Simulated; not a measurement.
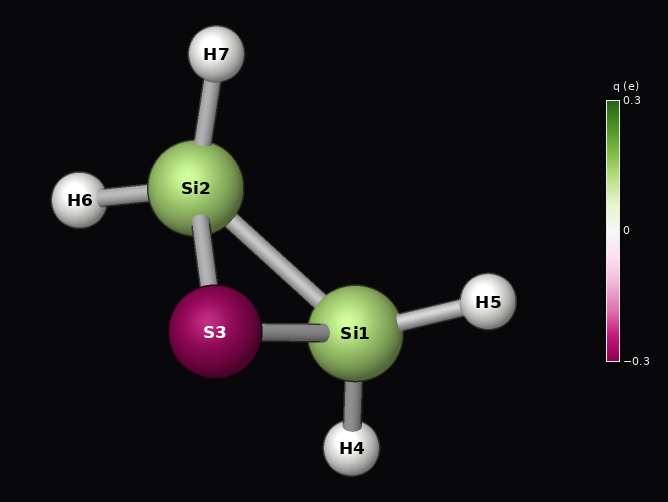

Atoms are coloured by their Mulliken charges. The computed structure is the end point of a PBE0-D4/def2-TZVP optimisation. No frequency run is at hand to confirm it as a minimum. Properties computed with RKS PBE0-D4/def2-TZVP.

Give the Mulliken charges atom by atom.

```
atom  value (e)
 Si1       0.13
 Si2       0.13
  S3      −0.29
  H4       0.01
  H5       0.01
  H6       0.01
  H7       0.01
```

Mulliken values depend strongly on the basis set and can even reverse the polarity of a bond.

The PBE0-D4/def2-TZVP relaxation behind this (7 atoms in its input) needed 14 s (wall time) on 2 threads of Arm Neoverse V1. The host was shared, so the time is rough. The program was a development build.
